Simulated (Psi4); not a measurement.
# AlH3Br− (SMILES [AlH3-][Br]): r2SCAN/def2-TZVP

Aim: the energy change on altering one bond length of AlH3Br− at r2SCAN/def2-TZVP, from 2 runs. 

The calculation is run with Psi4 1.11.

6 further runs of the same task are left out: 6 that didn't finish.

## Step 1: The system as given

AlH3Br− has 5 atoms, charge -1, and is taken as a singlet. As SMILES, `[AlH3-][Br]`. Geometry: a GFN2-xTB relaxation, a rough one for these elements and not checked as a minimum.

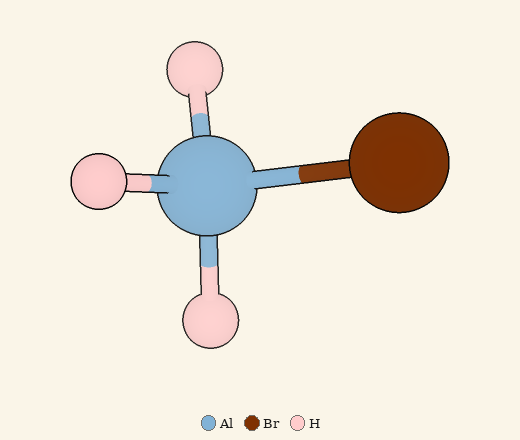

The structure, seen from a chosen angle (aluminium light blue, bromine brown, hydrogen pink).

## Step 2: Energy and gradient at r2SCAN/def2-TZVP

File albrh3.xyz:

```xyz
5
AlBrH3
Al     0.111890    -0.001540    -0.142390
Br    -1.314590     0.020460     1.667290
H      0.134100     1.487580    -0.738230
H     -0.483530    -1.058610    -1.191520
H      1.552130    -0.447890     0.404850
```

File calc.py:

```python
import psi4

psi4.set_memory(1600000000)
psi4.set_num_threads(1)
psi4.core.set_output_file('albrh3.out', False)

with open('albrh3.xyz') as f:
    atoms = ''.join(f.readlines()[2:])
geom = psi4.geometry('-1 1\n' + atoms + 'symmetry c1')

psi4.set_options({
    'basis': 'def2-TZVP',
    'puream': True,
    'e_convergence': 1e-09,
    'd_convergence': 1e-08,
    'scf_type': 'pk',
    'dft_radial_points': 99,
    'dft_spherical_points': 590,
})

result, w = psi4.gradient("r2scan", return_wfn=True)
psi4.oeprop(w, "WIBERG_LOWDIN_INDICES", "LOWDIN_CHARGES", "MULLIKEN_CHARGES")
print('gradient / Eh bohr^-1')
print(result.np.round(6))
print(f'energy = {w.energy():.10f} Eh')
```

Run with:

```
python calc.py
```

albrh3.out:

```text
[...]
  Running in c1 symmetry.
[...]
  Nuclear repulsion =  135.491188505675325
[...]
  Multiplicity = 1
[...]
  Nalpha       = 26
  Nbeta        = 26
[...]
    Number of basis functions: 103
[...]
   @RKS iter   1: -2817.99709800871915   -1.38044e+00   1.59041e-02 ADIIS/DIIS
[...]
   @RKS iter  10: -2818.46043230199939   -1.86446e-11   3.87810e-09 DIIS
[...]
    Orbital Energies [Eh]
    ---------------------
    Doubly Occupied:
       1A   -482.009652     2A    -62.085787     3A    -55.865554
       4A    -55.864656     5A    -55.864655     6A    -55.527376
       7A     -8.419856     8A     -6.220459     9A     -6.217114
      10A     -6.217113    11A     -3.840649    12A     -2.380275
      13A     -2.376307    14A     -2.376301    15A     -2.319766
      16A     -2.318684    17A     -2.318683    18A     -2.316115
      19A     -2.316115    20A     -0.526988    21A     -0.199168
      22A     -0.109822    23A     -0.101994    24A     -0.101966
      25A     -0.057656    26A     -0.057589
[...]
  @RKS Final Energy: -2818.46043230199939
   => Energetics <=
    Nuclear Repulsion Energy =            135.4911885056753249
    One-Electron Energy =               -4202.8471913806142766
    Two-Electron Energy =                1360.2080750433269714
    DFT Exchange-Correlation Energy =    -111.3125044703875233
    Empirical Dispersion Energy =           0.0000000000000000
    VV10 Nonlocal Energy =                  0.0000000000000000
    Total Energy =                      -2818.4604323019993899
[...]
 Multipole Moments:
 ------------------------------------------------------------------------------------
     Multipole            Electronic (a.u.)      Nuclear  (a.u.)        Total (a.u.)
 ------------------------------------------------------------------------------------
 L = 1.  Multiply by 2.5417464519 to convert [e a0] to [Debye]
 Dipole X            :         -7.3029606            6.1247283           -1.1782323
 Dipole Y            :          0.1140814           -0.0953854            0.0186960
 Dipole Z            :          9.2609722           -7.7678255            1.4931467
 Magnitude           :                                                    1.9021220
[...]
  -Total Gradient:
     Atom            X                  Y                   Z
    ------   -----------------  -----------------  -----------------
       1       -0.009070936184     0.000159395081     0.011407767171
       2        0.013800163527    -0.000237436908    -0.017503239983
       3       -0.000639797025    -0.004864654907     0.002725396499
       4        0.001353831074     0.003464834903     0.004249470890
       5       -0.005332881119     0.001478863291    -0.001025161804
[...]
  Mulliken Charges: (a.u.)
   Center  Symbol    Alpha    Beta     Spin     Total
       1    AL     6.37627  6.37627  0.00000  0.24746
       2    BR    17.75011 17.75011  0.00000 -0.50021
       3     H     0.62454  0.62454  0.00000 -0.24907
       4     H     0.62452  0.62452  0.00000 -0.24904
       5     H     0.62457  0.62457  0.00000 -0.24914
   Total alpha = 26.00000, Total beta = 26.00000, Total charge = -1.00000
  Lowdin Charges: (a.u.)
   Center  Symbol    Alpha    Beta     Spin     Total
       1    AL     6.76679  6.76679  0.00000 -0.53359
[...]
```

The script printed:

```text
Memory set to   1.490 GiB by Python driver.
  Threads set to 1 by Python driver.
gradient / Eh bohr^-1
[[-0.009071  0.000159  0.011408]
 [ 0.0138   -0.000237 -0.017503]
 [-0.00064  -0.004865  0.002725]
 [ 0.001354  0.003465  0.004249]
 [-0.005333  0.001479 -0.001025]]
energy = -2818.4604323020 Eh
```

Wall time 25 s (1 thread of Intel Xeon 6975P-C (Granite Rapids), shared host); peak memory 0.74 GiB.

## Step 3: The distorted shape: a single-point energy at r2SCAN/def2-TZVP

File job.dat:

```
memory 1.6 GB

molecule geom {
  -1 1
  Al
  Br 1 3.4566
  H 1 1.604056 2 106.94297
  H 1 1.603931 3 111.96225 2 116.73851
  H 1 1.604055 4 111.90552 3 -126.52665
  units angstrom
  symmetry c1
  no_reorient
  no_com
}

set basis def2-TZVP
set puream true
set e_convergence 1e-09
set d_convergence 1e-08
set scf_type pk
set dft_radial_points 99
set dft_spherical_points 590

E, wfn = energy("r2scan", return_wfn=True)
```

Run with:

```
psi4 -i job.dat -o job.out -n 1
```

job.out:

```text
[...]
  Running in c1 symmetry.
[...]
  Nuclear repulsion =   96.310790392846229
[...]
  Multiplicity = 1
[...]
  Nalpha       = 26
  Nbeta        = 26
[...]
    Number of basis functions: 103
[...]
   @RKS iter   1: -2817.89795715749051   -1.57205e+00   1.64502e-02 ADIIS/DIIS
[...]
   @RKS iter  11: -2818.42094555067570   -1.09139e-11   7.78080e-09 DIIS
[...]
    Orbital Energies [Eh]
    ---------------------
    Doubly Occupied:
       1A   -481.977611     2A    -62.052830     3A    -55.832822
       4A    -55.831724     5A    -55.831724     6A    -55.599540
       7A     -8.385970     8A     -6.186745     9A     -6.183095
      10A     -6.183095    11A     -3.909955    12A     -2.451614
      13A     -2.444346    14A     -2.444341    15A     -2.285472
      16A     -2.284589    17A     -2.284588    18A     -2.281950
      19A     -2.281948    20A     -0.475642    21A     -0.231194
      22A     -0.119211    23A     -0.119118    24A     -0.067858
      25A     -0.050309    26A     -0.050307
[...]
  @RKS Final Energy: -2818.42094555067570
   => Energetics <=
    Nuclear Repulsion Energy =             96.3107903928462292
    One-Electron Energy =               -4124.7971247625919204
    Two-Electron Energy =                1321.2781326659392107
    DFT Exchange-Correlation Energy =    -111.2127438468692446
    Empirical Dispersion Energy =           0.0000000000000000
    VV10 Nonlocal Energy =                  0.0000000000000000
    Total Energy =                      -2818.4209455506756967
[...]
 Multipole Moments:
 ------------------------------------------------------------------------------------
     Multipole            Electronic (a.u.)      Nuclear  (a.u.)        Total (a.u.)
 ------------------------------------------------------------------------------------
 L = 1.  Multiply by 2.5417464519 to convert [e a0] to [Debye]
 Dipole X            :         -0.0019392            0.0011154           -0.0008238
 Dipole Y            :          0.0018699           -0.0012313            0.0006386
 Dipole Z            :         14.9101282          -14.1406020            0.7695263
 Magnitude           :                                                    0.7695270
[...]
```

Wall time 17 s (1 thread of Intel Xeon 6975P-C (Granite Rapids), shared host); peak memory 0.76 GiB.

## Step 4: Outcome

At r2SCAN/def2-TZVP:

| quantity | value |
| --- | --- |
| first shape: total energy | -2818.46043 Eh |
| first shape: HOMO energy | -1.57 eV |
| first shape: LUMO energy | 5.03 eV |
| first shape: HOMO–LUMO gap (to an unbound level, set by the basis) | 6.60 eV |
| first shape: largest force on an atom | 1.146 eV/Å |
| distorted shape: total energy | -2818.42095 Eh |
| distorted shape: HOMO energy | -1.37 eV |
| distorted shape: LUMO energy | 2.19 eV |
| distorted shape: HOMO–LUMO gap (to an unbound level, set by the basis) | 3.56 eV |
| energy change with the Al1–Br2 bond stretched from 2.304 to 3.457 Å | 1.074 eV |

With the Al1–Br2 bond stretched from 2.304 to 3.457 Å the energy rises by 1.07 eV (104 kJ/mol). The first shape isn't relaxed at this level, so the change isn't measured from a minimum. The largest force (first shape) is 1.15 eV/Å: the shape isn't a stationary point for this species at this level.
